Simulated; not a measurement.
# Electrostatic potential of a monolayer of Nb₂CCl₂ MXene

A monolayer of Nb₂CCl₂ MXene between vacuum on both sides (PBE, 12 × 12 k-points in the plane). The curve is the electrostatic potential energy of an electron, averaged over planes parallel to the surface; zero is the Fermi level.

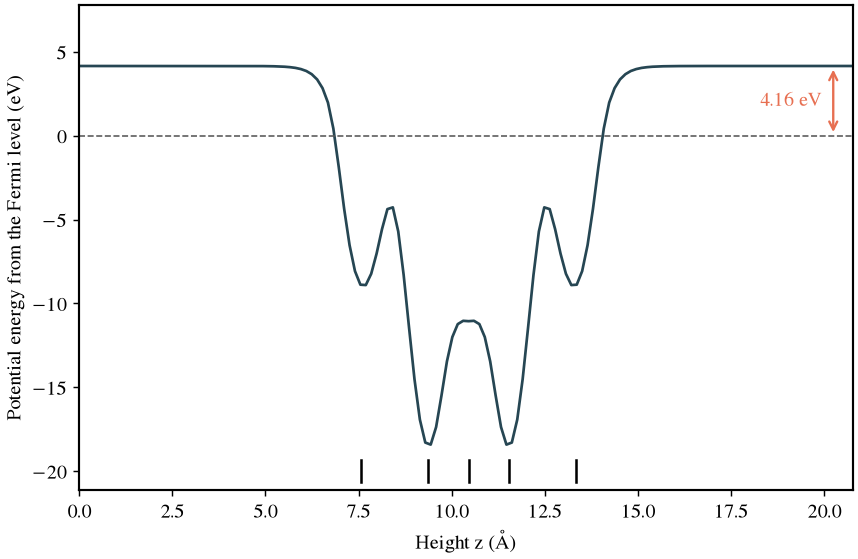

Away from the layers the potential is flat, and its height above the Fermi level is the work function: 4.16 eV on both faces. The ticks at the foot mark the five atomic layers, 5.7 Å from the first to the last. Near the atoms the curve depends on how their cores are smoothed; only its flat parts count here. The sheet is a model: the run doesn't tell whether it can be made.

Values given without a source come from calculations.

The run (cell relaxation, PBE, Nb2CCl2, 5 atoms, k-mesh 12×12×1, cutoff 420 eV) took 17 s on 2 threads of Arm Neoverse V2, shared host.
